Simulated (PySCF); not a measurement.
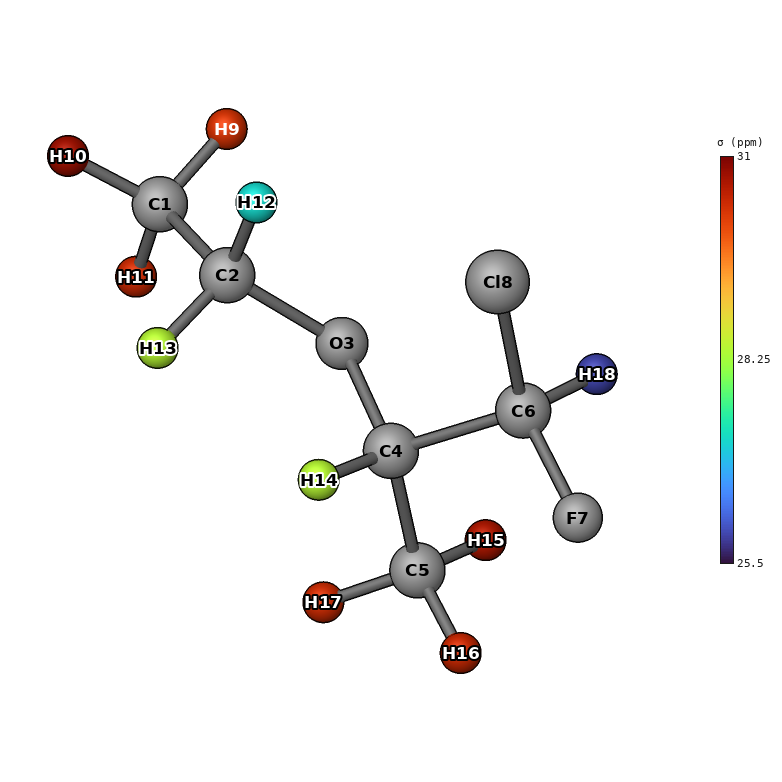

Atoms are coloured by their isotropic NMR shieldings (H only, the others grey). Geometry: an image of a reaction path computed with GFN2-xTB, not a minimum. Properties computed with GIAO PBE0/pcSseg-1 NMR shielding, non-relativistic, gas phase (PySCF 2.14.0).

List the isotropic NMR shieldings of the H atoms.

```
atom  σ (ppm)
  H9    30.26
 H10    30.73
 H11    30.37
 H12    27.16
 H13    28.41
 H14    28.40
 H15    30.63
 H16    30.38
 H17    30.35
 H18    25.89
```

Time and hardware: the PBE0/pcSseg-1 NMR shielding run behind this (18 atoms in its input) needed 19 s of wall time on one thread of AMD EPYC 9R14, with a peak memory of 0.92 GiB. The host was shared with other jobs.
